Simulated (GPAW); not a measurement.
## Moments of Fe(n) on MgO(001) against film thickness

How do surface and interface change the moments of a thin Fe film?

Method: PBE; plane waves with GPAW's PAW setups, scalar-relativistic, in GPAW 26.7.0.

### 1. Starting point

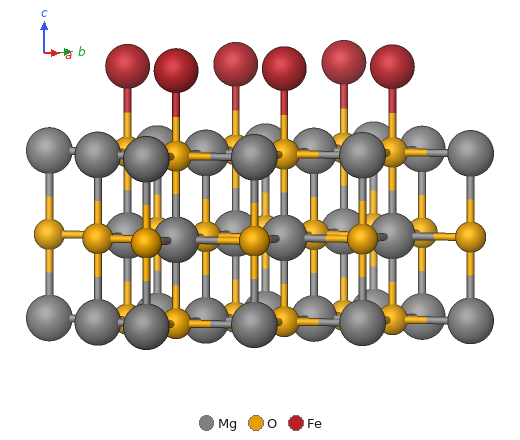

The cell as given, from the side, with the c axis up (magnesium grey, oxygen orange, iron red). 2×3×1 cells are drawn. Some periodic images of atoms are drawn too.

The cell holds 7 atoms: 3 Mg, 3 O and 1 Fe. Its edges and angles: a = 2.978 Å, b = 2.978 Å, c = 18.362 Å, α = 90.0°, β = 90.0°, γ = 90.0°. Model film: ideal sites on the in-plane mesh of the substrate or spacer, layer spacings from atomic volumes, unrelaxed, 12 Å of vacuum. Vacuum lies along c.

As a file:

```cif
data_structure
_symmetry_space_group_name_H-M 'P 1'
_symmetry_Int_Tables_number 1
_cell_length_a 2.9783
_cell_length_b 2.9783
_cell_length_c 18.3620
_cell_angle_alpha 90.000
_cell_angle_beta 90.000
_cell_angle_gamma 90.000
_cell_volume 162.88
loop_
_atom_site_label
_atom_site_type_symbol
_atom_site_fract_x
_atom_site_fract_y
_atom_site_fract_z
_atom_site_occupancy
Mg1 Mg 0.00000 0.00000 0.32676 1
O2 O 0.50000 0.50000 0.32676 1
Mg3 Mg 0.50000 0.50000 0.44145 1
O4 O 0.00000 0.00000 0.44145 1
Mg5 Mg 0.00000 0.00000 0.55615 1
O6 O 0.50000 0.50000 0.55615 1
Fe7 Fe 0.50000 0.50000 0.67324 1
```

This is the thinnest of the films shown.

### 2. The first case, n = 1

This run shows input and output; the others differ in the layers and in the signs of the starting moments.

order1.py reads:

```python
import json
import numpy as np
from ase import Atoms
from ase.parallel import paropen, parprint
from gpaw import GPAW

atoms = Atoms(['Mg', 'O', 'Mg', 'O', 'Mg', 'O', 'Fe'],
    cell=[[2.978334, 0.0, 0.0],
         [0.0, 2.978334, 0.0],
         [0.0, 0.0, 18.362]],
    scaled_positions=[[0.0, 0.0, 0.326762],
         [0.5, 0.5, 0.326762],
         [0.5, 0.5, 0.441455],
         [0.0, 0.0, 0.441455],
         [0.0, 0.0, 0.556149],
         [0.5, 0.5, 0.556149],
         [0.5, 0.5, 0.673238]],
    pbc=True,
    magmoms=[0.0, 0.0, 0.0, 0.0, 0.0, 0.0, 2.6])
atoms.calc = GPAW(mode={'name': 'pw', 'ecut': 600},
    xc='PBE',
    kpts={'size': (16, 16, 1), 'gamma': True},
    occupations={'name': 'fermi-dirac', 'width': 0.05},
    convergence={'density': 1e-05, 'energy': 1e-05},
    maxiter=250,
    mixer={'name': 'pulay', 'beta': 0.03, 'nmaxold': 8, 'weight': 100},
    symmetry={'tolerance': 1e-4},
    txt='order1.txt')
e = atoms.get_potential_energy(force_consistent=True)
res = {'free_energy': e, 'energy_sigma0': atoms.get_potential_energy(), 'fermi_energy': atoms.calc.get_fermi_level()}
res['moments'] = atoms.get_magnetic_moments().tolist()
res['total'] = atoms.get_magnetic_moment()
parprint('site moments (muB):', np.round(res['moments'], 3))
parprint(f"total moment: {res['total']:.3f} muB")
parprint(f'free energy: {e:.6f} eV')
atoms.calc.write('order1.gpw')
with paropen('results.json', 'w') as f:
    json.dump(res, f)
```

Launch:

```
> OMP_NUM_THREADS=1 mpirun -n 8 gpaw python order1.py > order1.log
```

The log of the run:

```text
site moments (muB): [ 0.000e+00  0.000e+00  2.000e-03  1.000e-03 -1.200e-02  3.300e-02
  3.088e+00]
total moment: 3.290 muB
free energy: -42.197550 eV

--- order1.txt ---
Input parameters:
  mode=PW(ecut=600),
  convergence={'density': 1e-05, 'energy': 1e-05},
  kpts=MonkhorstPack(size=(16, 16, 1), gamma=True),
  maxiter=250,
  mixer=Pulay(name='pulay', nmaxold=8, beta=0.03, weight=100, sigma=0.015, g_ss=None),
  occupations=Occupations(name='fermi-dirac', width=0.05),
  symmetry=Symmetry(tolerance=0.0001),
  xc=XC(name='PBE')

Diagonalizing LCAO Hamiltonian
Converting LCAO to pw mode
   .------.
  /|      |
 * |      |
 | |      |
 | |      |
 | |      |
 | |      |
 | |      |
[...]
| | Fe   |
[...]
| | O    |
 Mg|      |
[...]
| | Mg   |
 O |      |
 | | O    |
 Mg|      |
[...]
| |      |
 | |      |
 | |      |
 | |      |
 | .------.
 |/      /
 *------*

Atoms  # Å, Bohr magnetons
|   | symbol |        x |        y |         z |    initial magnetic moments |
|---|--------|----------|----------|-----------|-----------------------------|
| 0 |     Mg | 0.000000 | 0.000000 |  6.000004 | ( 0.0000,  0.0000,  0.0000) |
| 1 |      O | 1.489167 | 1.489167 |  6.000004 | ( 0.0000,  0.0000,  0.0000) |
| 2 |     Mg | 1.489167 | 1.489167 |  8.105997 | ( 0.0000,  0.0000,  0.0000) |
| 3 |      O | 0.000000 | 0.000000 |  8.105997 | ( 0.0000,  0.0000,  0.0000) |
| 4 |     Mg | 0.000000 | 0.000000 | 10.212008 | ( 0.0000,  0.0000,  0.0000) |
| 5 |      O | 1.489167 | 1.489167 | 10.212008 | ( 0.0000,  0.0000,  0.0000) |
| 6 |     Fe | 1.489167 | 1.489167 | 12.361996 | ( 0.0000,  0.0000,  2.6000) |

Number of symmetries: 8

BZ-sampling:
  Number of BZ points: 256
  Number of IBZ points: 45

  Monkhorst-Pack size: [16, 16, 1]
  Monkhorst-Pack shift: [0.03125, 0.03125, 0.0]

Plane wave coefficients: 5496
Cutoff: 600.0 eV

Spin-components: 2 (collinear spins)
Bands:           40
Projectors:      36
Spin-degeneracy: 1
Datatype:        complex128

Parallelization:
  kpt:    8
  domain: 1
  band:   1

Density:
  Valence electrons: 56.0
  Components: 2
  Grid points: [ 18  18 105]
  Charge: 0.0  # |e|

Potential:
  Grid points: [ 18  18 105]

[... setups left out ...]
Reference energy: -57090.946169  # eV

convergence criteria:
- Maximum integral of absolute [dens]ity change: 1e-05 electrons / valence electron
- Maximum [total energy] change in last 3 cyles: 1e-05 eV / valence electron
- Maximum integral of absolute [eigenst]ate change: 4e-08 eV^2 / valence electron
maximum number of iterations: 250

SCF iterations
|iter     |      energy | eigst |  dens |  magmom |
|---------|-------------|-------|-------|---------|
|iter:   1|       0s |  -46.733710 | +0.36 |       |  +2.6047|
|iter:   2|      11s |  -45.909101 | -1.22 | -0.91 |  +2.6156|
|iter:   3|      22s |  -42.288305 | -0.53 | -0.95 |  +2.7111|
|iter:   4|      32s |  -42.151412 | -1.54 | -1.23 |  +2.7479|
|iter:   5|      42s |  -42.139477 | -1.70 | -1.26 |  +2.9202|
|iter:   6|      53s |  -42.127381 | -3.08 | -1.42 |  +2.9195|
|iter:   7|      63s |  -42.164509 | -2.99 | -1.43 |  +2.9656|
|iter:   8|      73s |  -42.195520 | -1.51 | -1.47 |  +3.2005|
|iter:   9|      85s |  -42.185441 | -2.65 | -1.86 |  +3.2069|
|iter:  10|      95s |  -42.178750 | -2.71 | -1.90 |  +3.2732|
[... 19 iterations left out ...]
|iter:  30|     293s |  -42.182879c| -7.74c| -4.25 |  +3.2923|
|iter:  31|     298s |  -42.182881c| -7.63c| -4.28 |  +3.2919|
|iter:  32|     303s |  -42.182881c| -7.96c| -4.37 |  +3.2919|
|iter:  33|     309s |  -42.182882c| -7.64c| -4.38 |  +3.2914|
|iter:  34|     315s |  -42.182882c| -7.76c| -4.53 |  +3.2914|
|iter:  35|     320s |  -42.182882c| -8.41c| -4.54 |  +3.2913|
|iter:  36|     325s |  -42.182883c| -8.06c| -4.55 |  +3.2910|
|iter:  37|     330s |  -42.182884c| -8.18c| -4.67 |  +3.2908|
|iter:  38|     335s |  -42.182887c| -7.60c| -4.76 |  +3.2903|
|iter:  39|     341s |  -42.182887c| -8.13c| -5.01c|  +3.2903|

Converged in 39 steps
Energy contributions relative to reference atoms: (reference = -57090.946169)

Energy contributions:
  Kinetic:          37.595928
  Coulomb:         -31.259343
  Zero:              0.320183
  External:          0.000000
  Xc:              -48.824991
  Entropy:          -0.029327
  Spinorbit:         0.000000
  ----------------------------
  Free energy:     -42.197550
  Extrapolated:    -42.182887

dipole moment: (-16.894668, -16.894668, -0.240435)  # |e|*Ang

Total magnetic moment: (0.000000, 0.000000, 3.290279)

Local magnetic moments
|        x |        y |         z |
|----------|----------|-----------|
| 0.000000 | 0.000000 |  0.000013 |  # Mg   0
| 0.000000 | 0.000000 |  0.000072 |  # O    1
| 0.000000 | 0.000000 |  0.002189 |  # Mg   2
| 0.000000 | 0.000000 |  0.001424 |  # O    3
| 0.000000 | 0.000000 | -0.011799 |  # Mg   4
| 0.000000 | 0.000000 |  0.033110 |  # O    5
| 0.000000 | 0.000000 |  3.088426 |  # Fe   6

Fermi level: 1.853
Eigenvalues  # (at kpt = [0.000, 0.000, 0.000])
| band index |      eig [eV] | occ [0-1] |      eig [eV] | occ [0-1] |
|------------|---------------|-----------|---------------|-----------|
|          0 |       -74.180 |     1.000 |       -74.180 |     1.000 |
|        ... |               |           |               |           |
|         20 |        -2.194 |     1.000 |        -1.996 |     1.000 |
|         21 |        -2.071 |     1.000 |        -1.996 |     1.000 |
|         22 |        -2.071 |     1.000 |        -1.451 |     1.000 |
|         23 |        -1.472 |     1.000 |        -1.451 |     1.000 |
[...]
|         33 |         5.189 |     0.000 |         5.454 |     0.000 |
|         34 |         6.696 |     0.000 |         6.781 |     0.000 |
|         35 |         7.166 |     0.000 |         7.347 |     0.000 |
|        ... |               |           |               |           |
|         39 |        12.506 |     0.000 |        12.619 |     0.000 |

No gap
No difference between direct/indirect transitions
```

The job ended after 6.1 min (8 MPI ranks of Intel Xeon at 2.50GHz (Skylake/Cascade Lake), shared host; peak memory 2.3 GiB).

Spin moment in the augmentation sphere by atom:

```csv
atom,spin moment in the augmentation sphere (μB)
Mg1,0.00
O2,0.00
Mg3,0.00
O4,0.00
Mg5,-0.01
O6,0.03
Fe7,3.09
```

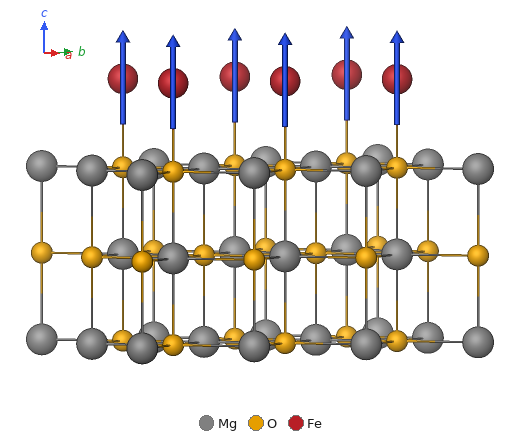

Spin moment in the augmentation sphere as arrows, the longest 3.09 μB. Up and down stand for the sign. Arrows give size and sign along the axis of quantisation, drawn up and down the page. 2×3×1 cells are drawn. Some periodic images of atoms are drawn too.

### 3. The series

Moments are those inside the augmentation spheres, from the interface outwards, for the parallel start.

```csv
n,Fe moments (μB),mean (μB),net moment (μB a cell),substrate atom next to the film (μB),cost of turning the top layer (meV)
1,3.09,3.09,3.29,+0.03,-
2,2.69 2.91,2.80,5.72,+0.01,-
3,2.88 2.49 2.97,2.78,8.53,+0.03,+527
4,2.77 2.55 2.43 2.93,2.67,10.80,+0.02,+559
5,2.87 2.51 2.53 2.45 2.96,2.66,13.49,+0.03,+603
6,2.83 2.53 2.44 2.51 2.44 2.96,2.62,15.80,+0.02,-
```

A dash: one layer only, the run did not finish, or the turned layer did not last.

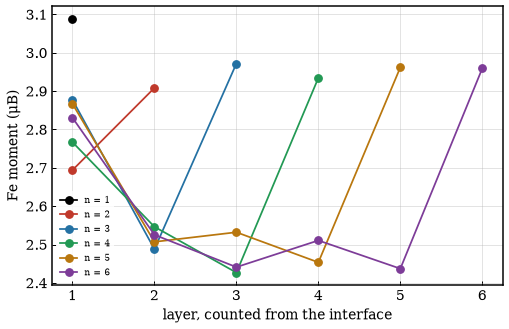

Layer moments for each thickness.

### 4. Outcome

| Item | Value |
| --- | --- |
| mean moment, first and last row | 3.09 and 2.62 μB |
| interface, middle, surface at n = 6 | 2.83, 2.51, 2.96 μB |

**Reading.** The mean moment goes from 3.09 μB at n = 1 to 2.62 μB at n = 6. In the last film the surface layer lies +0.45 μB and the interface layer +0.32 μB from the middle. The films are strained onto the substrate's mesh and unrelaxed, which shifts moments; at most one other alignment was tried, and spin–orbit coupling is left out.

[Logs and program files are shortened in this print: banners, set-up blocks, solver, clock and traceback lines can be left out without a mark of their own.]

[Logs are printed without paths, hosts, clocks, repeated set-up lines and the standing remarks that a program may print on its own settings, such as how far it seeks lower states.]

[Hosts, paths, dates, database ids (printed as entryN), source tags and the programs' standing remarks are cut or masked in the printed files.]

[Where a cell is said to come from a database of computed structures, the database is the Materials Project.]
